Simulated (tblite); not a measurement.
Geometry relaxation of C9H10O2

- system: C9H10O2 (4'-methoxyacetophenone)
- method: GFN2-xTB geometry optimisation, gas phase (tblite 0.8.0)

It belongs to a series of runs on one base structure; here: H on C replaced by COCH3.

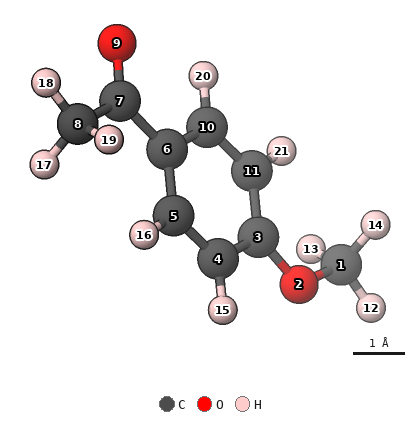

**Figure 1.** The starting structure (ball-and-stick view, seen at a tilt; atoms are numbered from 1 in the order of the input).

## Input
```
{"job": {"kind": "relax", "xc": "GFN2-xTB", "basis": "xTB"}, "charge": 0, "multiplicity": 1}
C      3.875000    -0.247100     0.113800
O      2.743400    -1.087800    -0.126900
C      1.518400    -0.529900    -0.000500
C      0.444100    -1.392700    -0.249400
C     -0.881300    -0.960100    -0.152500
C     -1.157300     0.373700     0.159400
C     -2.544200     0.906900     0.259400
C     -3.694100    -0.024100     0.014000
O     -2.727400     2.081400     0.550600
C     -0.089000     1.249200     0.404000
C      1.236400     0.801300     0.315600
H      4.769100    -0.846900    -0.012100
H      3.895600     0.573200    -0.604600
H      3.868200     0.139800     1.137200
H      0.648300    -2.429900    -0.489800
H     -1.675200    -1.673800    -0.340300
H     -3.657800    -0.411600    -1.008700
H     -4.640100     0.516900     0.125700
H     -3.695900    -0.841700     0.742900
H     -0.273000     2.293700     0.657800
H      2.027600     1.526300     0.514300
```

The first line tells a small driver script what to run in tblite; the rest is the geometry in Å.

Hardware: 1 CPU thread, shared host.

Launch command:
```bash
OMP_NUM_THREADS=1 python <driver script> task.json out
```

## What the program printed
```
step      E/eV     max force
  0    -883.81183    1.072
  1    -883.84839    0.962
  2    -883.86474    0.338
  3    -883.87384    0.240
  4    -883.88059    0.184
  5    -883.88326    0.151
  6    -883.88590    0.124
  7    -883.88772    0.107
  8    -883.88874    0.074
  9    -883.88949    0.087
 10    -883.89022    0.085
 11    -883.89075    0.063
 12    -883.89103    0.033
 13    -883.89118    0.027
 14    -883.89130    0.040
 15    -883.89141    0.036
 16    -883.89151    0.022
 17    -883.89160    0.025
 18    -883.89168    0.021
 19    -883.89173    0.018
 20    -883.89176    0.012
 21    -883.89179    0.013
 22    -883.89181    0.012
 23    -883.89182    0.009
```

## Trajectory as extended XYZ (Å, eV, eV/Å), 5 of the 24 frames kept, from step=0 to step=23
```
21
Properties=species:S:1:pos:R:3:forces:R:3 step=0 energy=-883.81183
C     3.8750   -0.2471    0.1138   -0.4300  -0.1940   0.0040
O     2.7434   -1.0878   -0.1269    0.6270   0.4720   0.2180
C     1.5184   -0.5299   -0.0005   -0.4510   0.0530  -0.1570
C     0.4441   -1.3927   -0.2494   -0.9100  -0.0020   0.1600
C    -0.8813   -0.9601   -0.1525    0.9230  -0.1500  -0.1300
C    -1.1573    0.3737    0.1594   -0.1540   0.1640   0.0930
C    -2.5442    0.9069    0.2594    0.3790   0.9380   0.3540
C    -3.6941   -0.0241    0.0140   -0.4670  -0.1540  -0.0730
O    -2.7274    2.0814    0.5506   -0.0010  -0.6870  -0.2060
C    -0.0890    1.2492    0.4040    0.7030  -0.4400  -0.1550
C     1.2364    0.8013    0.3156   -0.4520   0.4840   0.1870
H     4.7691   -0.8469   -0.0121   -0.0260  -0.2520  -0.1020
H     3.8956    0.5732   -0.6046    0.0060   0.1040   0.0070
H     3.8682    0.1398    1.1372   -0.0850   0.0490  -0.0460
H     0.6483   -2.4299   -0.4898    0.0600   0.1950   0.0190
H    -1.6752   -1.6738   -0.3403    0.1470   0.1760   0.0370
H    -3.6578   -0.4116   -1.0087    0.0920  -0.0920   0.2630
H    -4.6401    0.5169    0.1257    0.2400   0.0120   0.0130
H    -3.6959   -0.8417    0.7429    0.1280   0.0870  -0.2860
H    -0.2730    2.2937    0.6578   -0.0940  -0.4300  -0.1150
H     2.0276    1.5263    0.5143   -0.2350  -0.3330  -0.0850
21
Properties=species:S:1:pos:R:3:forces:R:3 step=6 energy=-883.88590
C     3.8641   -0.2418    0.1152   -0.0420  -0.0020   0.0020
O     2.7419   -1.0648   -0.1138    0.0500  -0.0250  -0.0200
C     1.5038   -0.5251   -0.0079   -0.0060  -0.0160   0.0400
C     0.4326   -1.3940   -0.2388    0.0280  -0.0360  -0.0420
C    -0.8668   -0.9534   -0.1567   -0.0970  -0.0430   0.0150
C    -1.1581    0.3742    0.1645    0.0420  -0.0350  -0.0140
C    -2.5324    0.9196    0.2698    0.0110  -0.0660  -0.0370
C    -3.6917   -0.0187    0.0144   -0.0080  -0.0480  -0.0070
O    -2.7289    2.0822    0.5487    0.0240   0.1160   0.0360
C    -0.0804    1.2294    0.3959   -0.0610   0.0650   0.0280
C     1.2276    0.8001    0.3178    0.0130   0.0150  -0.0150
H     4.7432   -0.8712   -0.0231   -0.0880  -0.0290  -0.0100
H     3.8997    0.5855   -0.5995    0.0120   0.0260   0.0110
H     3.8621    0.1509    1.1362    0.0160   0.0340   0.0050
H     0.6546   -2.4193   -0.4890    0.0090  -0.0150   0.0040
H    -1.6627   -1.6561   -0.3381   -0.0500  -0.0470  -0.0260
H    -3.6445   -0.4265   -0.9932    0.0560   0.0170  -0.0030
H    -4.6255    0.5291    0.1290    0.0620   0.0110   0.0020
H    -3.6802   -0.8449    0.7217    0.0500   0.0000   0.0170
H    -0.2875    2.2572    0.6475   -0.0540   0.0650   0.0120
H     2.0203    1.5046    0.5093    0.0320   0.0130   0.0010
21
Properties=species:S:1:pos:R:3:forces:R:3 step=12 energy=-883.89103
C     3.8566   -0.2383    0.1160   -0.0120  -0.0060  -0.0030
O     2.7348   -1.0593   -0.1134   -0.0030  -0.0180  -0.0020
C     1.4947   -0.5246   -0.0044    0.0040   0.0080  -0.0040
C     0.4279   -1.3988   -0.2411    0.0000   0.0120   0.0130
C    -0.8740   -0.9613   -0.1567    0.0200   0.0070  -0.0080
C    -1.1547    0.3700    0.1639   -0.0330  -0.0050   0.0010
C    -2.5253    0.9207    0.2696   -0.0070   0.0110   0.0060
C    -3.6812   -0.0201    0.0148    0.0160   0.0070   0.0010
O    -2.7194    2.0850    0.5501    0.0200  -0.0100  -0.0020
C    -0.0840    1.2338    0.3981   -0.0200  -0.0190  -0.0050
C     1.2240    0.8032    0.3183   -0.0150   0.0120   0.0050
H     4.7224   -0.8829   -0.0269    0.0040   0.0120   0.0050
H     3.9015    0.5918   -0.5956   -0.0080  -0.0080  -0.0150
H     3.8637    0.1588    1.1357   -0.0050  -0.0150   0.0070
H     0.6580   -2.4234   -0.4890   -0.0070   0.0050   0.0010
H    -1.6716   -1.6637   -0.3439    0.0080   0.0190   0.0030
H    -3.6263   -0.4248   -0.9934    0.0180   0.0070   0.0040
H    -4.6116    0.5316    0.1297    0.0080  -0.0240  -0.0050
H    -3.6629   -0.8450    0.7238    0.0170   0.0100   0.0000
H    -0.3046    2.2616    0.6469   -0.0010  -0.0120  -0.0040
H     2.0231    1.5023    0.5076   -0.0040   0.0070   0.0000
21
Properties=species:S:1:pos:R:3:forces:R:3 step=17 energy=-883.89160
C     3.8539   -0.2394    0.1155    0.0080  -0.0010   0.0010
O     2.7328   -1.0606   -0.1135   -0.0030   0.0020   0.0030
C     1.4939   -0.5231   -0.0040   -0.0020  -0.0050   0.0010
C     0.4277   -1.3978   -0.2398   -0.0130  -0.0010  -0.0050
C    -0.8741   -0.9611   -0.1579   -0.0020   0.0040   0.0060
C    -1.1567    0.3688    0.1638    0.0080   0.0130   0.0010
C    -2.5247    0.9222    0.2703    0.0060   0.0170   0.0040
C    -3.6773   -0.0200    0.0150    0.0010   0.0070   0.0020
O    -2.7145    2.0869    0.5510   -0.0140  -0.0040   0.0000
C    -0.0871    1.2326    0.3981    0.0250   0.0040  -0.0010
C     1.2217    0.8046    0.3189    0.0080  -0.0090  -0.0030
H     4.7214   -0.8815   -0.0261    0.0090  -0.0080  -0.0050
H     3.8985    0.5893   -0.5980   -0.0090  -0.0010   0.0040
H     3.8617    0.1557    1.1361   -0.0120   0.0040  -0.0030
H     0.6566   -2.4222   -0.4883    0.0040  -0.0010   0.0010
H    -1.6718   -1.6622   -0.3448   -0.0030  -0.0100  -0.0050
H    -3.6179   -0.4227   -0.9936    0.0100  -0.0080   0.0010
H    -4.6101    0.5260    0.1286   -0.0180  -0.0020  -0.0010
H    -3.6549   -0.8433    0.7252    0.0110  -0.0080  -0.0040
H    -0.3083    2.2601    0.6460   -0.0040   0.0010   0.0020
H     2.0203    1.5046    0.5075   -0.0080   0.0070   0.0010
21
Properties=species:S:1:pos:R:3:forces:R:3 step=23 energy=-883.89182
C     3.8532   -0.2410    0.1153   -0.0040   0.0010   0.0000
O     2.7319   -1.0626   -0.1130    0.0000   0.0040   0.0010
C     1.4935   -0.5236   -0.0039    0.0010   0.0020   0.0030
C     0.4263   -1.3973   -0.2398    0.0040   0.0020   0.0000
C    -0.8753   -0.9600   -0.1576   -0.0010   0.0020  -0.0010
C    -1.1567    0.3706    0.1639    0.0040   0.0000  -0.0010
C    -2.5247    0.9249    0.2711   -0.0010  -0.0020  -0.0020
C    -3.6753   -0.0194    0.0152   -0.0020  -0.0090  -0.0020
O    -2.7161    2.0891    0.5520   -0.0020   0.0060   0.0030
C    -0.0860    1.2331    0.3978    0.0000   0.0050   0.0030
C     1.2225    0.8045    0.3188    0.0000  -0.0020  -0.0030
H     4.7219   -0.8821   -0.0266   -0.0080   0.0020   0.0010
H     3.8952    0.5880   -0.5981   -0.0010  -0.0040   0.0000
H     3.8584    0.1553    1.1355    0.0020  -0.0020  -0.0020
H     0.6561   -2.4219   -0.4878   -0.0050   0.0050   0.0010
H    -1.6720   -1.6622   -0.3460   -0.0020   0.0040   0.0010
H    -3.6118   -0.4233   -0.9925    0.0020  -0.0010  -0.0070
H    -4.6116    0.5213    0.1274    0.0010  -0.0020   0.0000
H    -3.6488   -0.8435    0.7243    0.0020  -0.0050   0.0060
H    -0.3089    2.2602    0.6463    0.0080   0.0040   0.0010
H     2.0192    1.5068    0.5077    0.0020  -0.0080  -0.0020
```

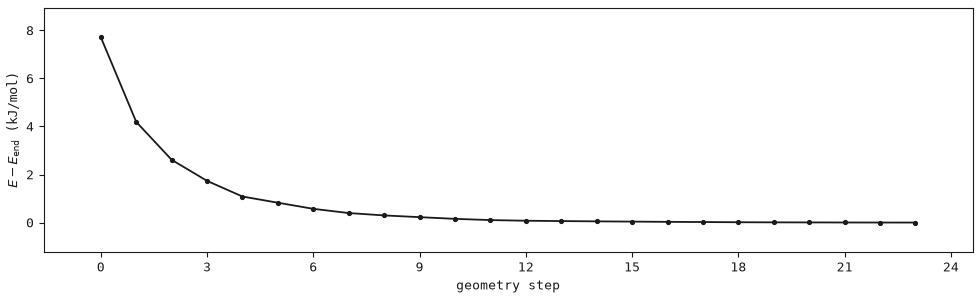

**Figure 2.** Progress of the relaxation, step by step (steps are counted from 0).

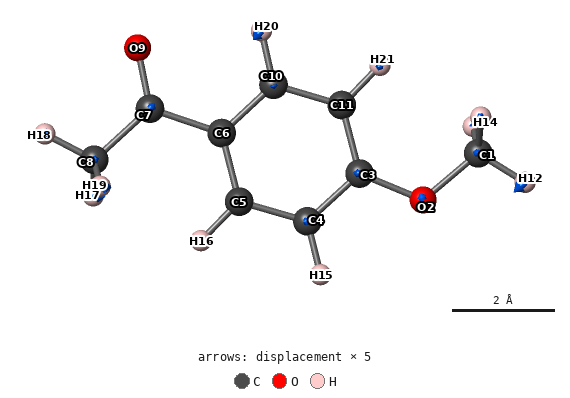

**Figure 3.** The starting structure with the displacements as blue arrows, magnified 5 times (ball-and-stick view, seen on its broad side). The two geometries are laid on each other by the best rigid fit. After 23 geometry steps the energy has fallen by 7.72 kJ/mol. The largest force component goes from 0.94 to 0.009 eV/Å. The atom that moves furthest after the best rigid fit is H12 (0.061 Å). Largest moves by element: H 0.061 Å, O 0.031 Å, C 0.029 Å. Distances before and after: C10–C11 1.402 → 1.379 Å, C1–O2 1.430 → 1.409 Å, C7–O9 1.224 → 1.213 Å, C7–C8 1.500 → 1.510 Å. Among the angles that change: C6–C10–H20 120.7° → 117.9°, O2–C1–H12 107.9° → 105.7°, H17–C8–H19 111.0° → 108.7°. (Atoms are counted from 1 in the order of the input.)

## Summary

```tsv
quantity	value
outcome	converged
total energy	−883.8918 eV
peak memory	0.18 GiB
```

Cost: the GFN2-xTB geometry optimisation behind this (21 atoms in its input) took 0.15 s of wall time on one thread of Intel Xeon 6975P-C. The machine was shared with other jobs.
